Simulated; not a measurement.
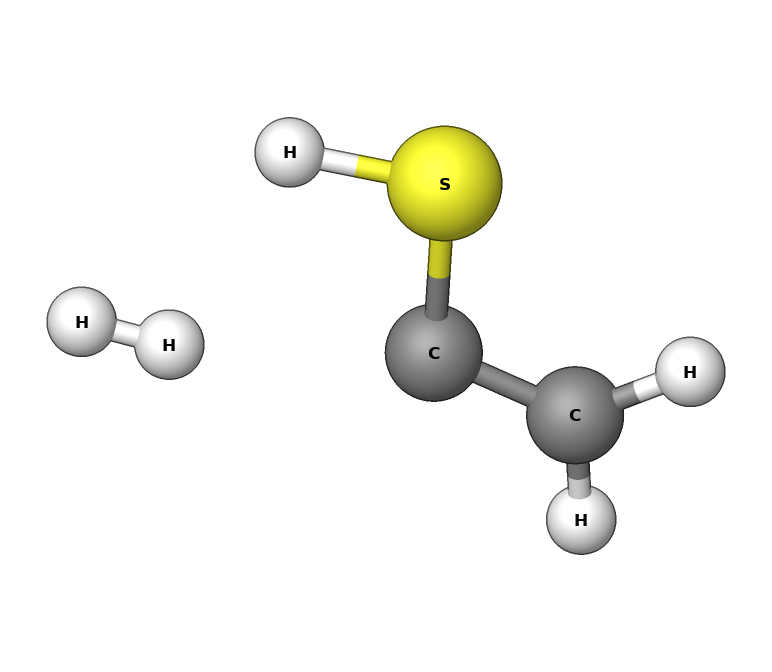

The species has charge −1 and is a spin singlet. The geometry was computed by an optimisation with PBE0-D4/def2-TZVPD. No frequency run is at hand to confirm it as a minimum.

Q: Count the atoms of each element.

A: C2H5S(-), 8 atoms: 2 carbon, 5 hydrogen and 1 sulfur. Judged by distances it falls into 2 fragments: C2H3S, H2.

Q: How many bonds of each kind are drawn?

A: 2 C–H, 1 C–S, 1 H–H, 1 C–C, 1 S–H. Sticks follow a distance rule.

Q: Give the symmetry (Schoenflies symbol).

A: Cs.

Q: How many atoms are distinct by symmetry?

A: 8: 1 C, 1 S, 1 C, 1 H, 1 H, 1 H, 1 H, 1 H.

The PBE0-D4/def2-TZVPD run behind this (8 atoms in its input) took 3.4 min on 2 threads of Arm Neoverse V1. The host was shared, and the program was a development build.
